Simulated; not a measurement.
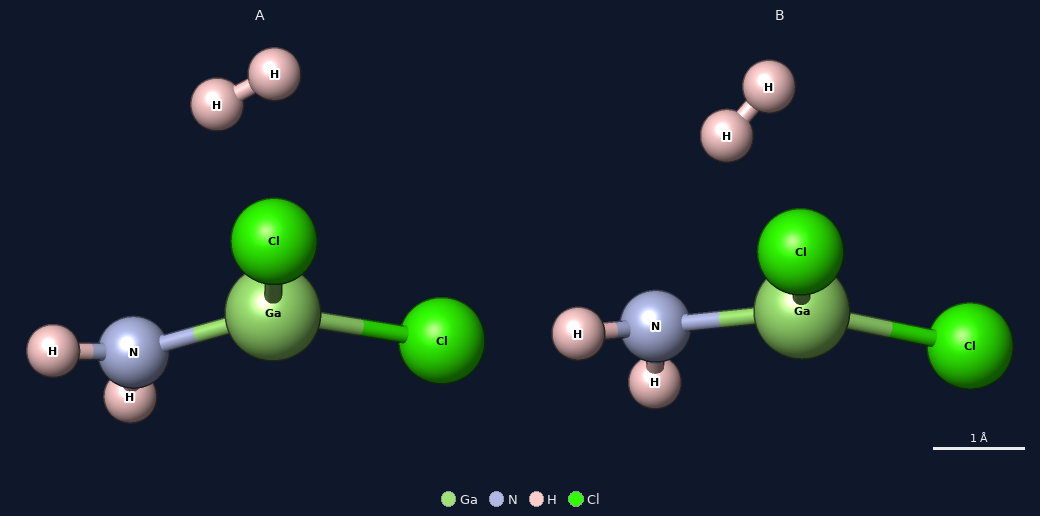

Two geometries of GaNH4Cl2, drawn at one scale. One is the start of a relaxation, the other its converged end. The picture is a ball-and-stick view, seen from a free direction.

All numbers below come from RKS PBE0-D4/def2-SVP. Set-up: no spin polarisation; force threshold 0.03 eV/Å; at most 50 steps.

Question: Which geometry has the lower energy?

Answer: Structure A is the relaxed one. The run was meant to prepare an end point of a later path (reaction) calculation, from a guessed geometry; whether the relaxed structure still is that end point isn't judged here. The energy falls by 16.7 kJ/mol in 9 accepted moves (11 points after the start). The largest force component goes from 1.5 to 0.016 eV/Å. The line search rejected the trial steps at points 3, 9 of the run, counted from 0. The atom that moves furthest after the best rigid fit is an H atom (0.37 Å). Largest moves by element: H 0.37 Å, N 0.30 Å, Cl 0.17 Å, Ga 0.11 Å. Some distances before and after: Ga–N 1.882 → 1.793 Å, H–H 0.722 → 0.762 Å, Cl–Ga 2.130 → 2.135 Å. Bond angles that change, for instance: Ga–N–H 117.2° → 122.6°, Ga–N–H 117.5° → 122.6°. The run took 36 s on 2 threads of Arm Neoverse V1 (shared host), peak memory 0.24 GiB.

Limits of the set-up: the start holds two separate molecules, 2.3 Å apart at their closest, whose relative position is a soft coordinate.
